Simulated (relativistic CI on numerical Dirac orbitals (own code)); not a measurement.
# La³⁺: relativistic CI calculation

System: La³⁺.
Method: Dirac-Coulomb-Breit CI, KLI orbitals optimised for each configuration, model QED (radiative potential, 1s self-energy scaled to tabulated hydrogen-like ionisation energies), valence Slater integrals scaled by 0.7, multiplet model of core-to-valence dipole absorption in a parametric crystal field (relativistic CI on numerical Dirac orbitals, in-house).

**Input**
```
atom La  Z=57  charge=3  electrons=54
nucleus A=139  rms_radius_fm=4.8550
hamiltonian dirac-coulomb  breit=on  qed=on  c_scale=1
orbitals kli  potential=per-configuration
slater_scale 0.7
correlation none
mixing on
configurations
  [Kr] 4d10 5s2 5p6
  [Ar] 3d9 4s2 4p6 4d10 4f 5s2 5p6
end
absorption M4,5 T=10 lorentz=0.6 gauss=0.4
crystal_field D4h B20=670 B40=360 B44=-1440 B60=300 B64=310
```

Hardware: 1 CPU thread, shared host.

The program writes its results to a structured record and prints no log; tables and figures of this report are taken from that record.

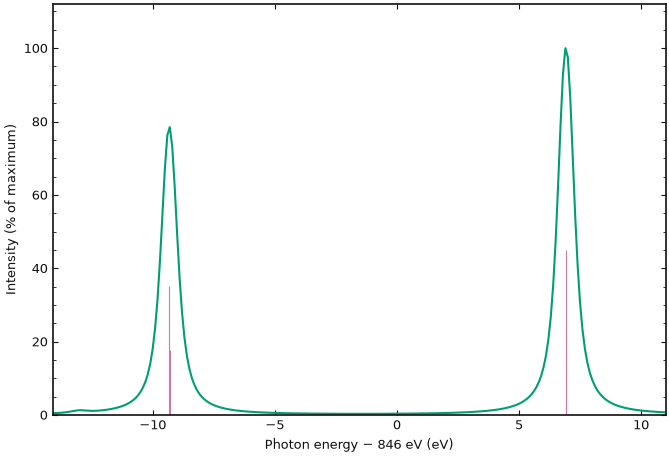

*M₄,₅ X-ray absorption of La³⁺ (lanthanum, Z = 57), [Xe], in a field of D4h symmetry with B20 = 670, B40 = 360, B44 = −1,440, B60 = 300, B64 = 310 cm⁻¹ (Wybourne parameters). Sticks are the strongest transitions, on a scale of their own. Multiplet model: relativistic Dirac–Coulomb–Breit theory, one configuration a step, Slater integrals scaled by 0.7, 10 K, Voigt broadening (Lorentzian 0.6 eV, Gaussian 0.4 eV full widths), computed with a radial Dirac CI code.*

The main maxima lie at 836.7 eV (78) and 852.9 eV (100), heights in % of the largest; the centroid is at 845.7 eV. The lower edge holds 0.44 of the intensity (branching ratio, edges parted at 844 eV), and the core spin-orbit splitting of the orbitals is 17.6 eV. The ground state has S = 0.00.

**Results in brief**

- outcome: converged

**Notes**

Limits: free-ion energies, so absolute edge positions are off by a few eV from solids.
